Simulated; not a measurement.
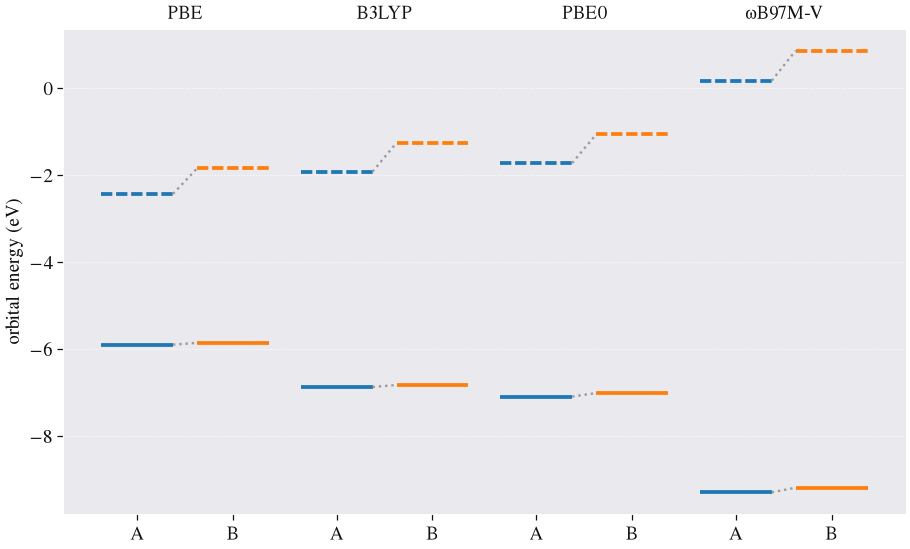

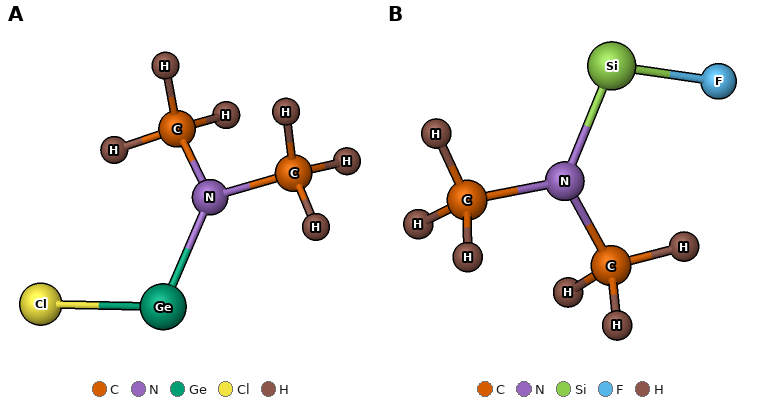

One change: A, C₂H₆ClGeN (SMILES C[N](C)[Ge][Cl]), becomes B, C₂H₆FNSi (SMILES CN(C)[Si]F). GeCl (bound through Ge) on N is replaced by SiF (bound through Si). HOMO (solid) and LUMO (dashed) computed in def2-TZVPP at PBE0-D4/def2-TZVP geometries, both minima by their frequencies, gas phase. Empty levels above zero depend strongly on the basis.

What does the change do to HOMO and LUMO?

Answer. PBE: the HOMO rises by 0.04 eV, the LUMO rises by 0.58 eV, and the separation goes from 3.47 to 4.01 eV. B3LYP: the HOMO rises by 0.05 eV, the LUMO rises by 0.66 eV, and the separation goes from 4.95 to 5.57 eV. PBE0: the HOMO rises by 0.08 eV, the LUMO rises by 0.66 eV, and the separation goes from 5.37 to 5.95 eV. ωB97M-V: the HOMO rises by 0.11 eV, the LUMO rises by 0.69 eV, and the separation goes from 9.47 to 10.05 eV.

Do the functionals agree on the effect?

Answer. They agree on the direction for both levels; the HOMO shift lies between 0.04 and 0.11 eV and the LUMO shift between 0.58 and 0.69 eV, while the separations themselves differ by up to 6.0 eV between functionals.

Note: one conformer of each flexible molecule.
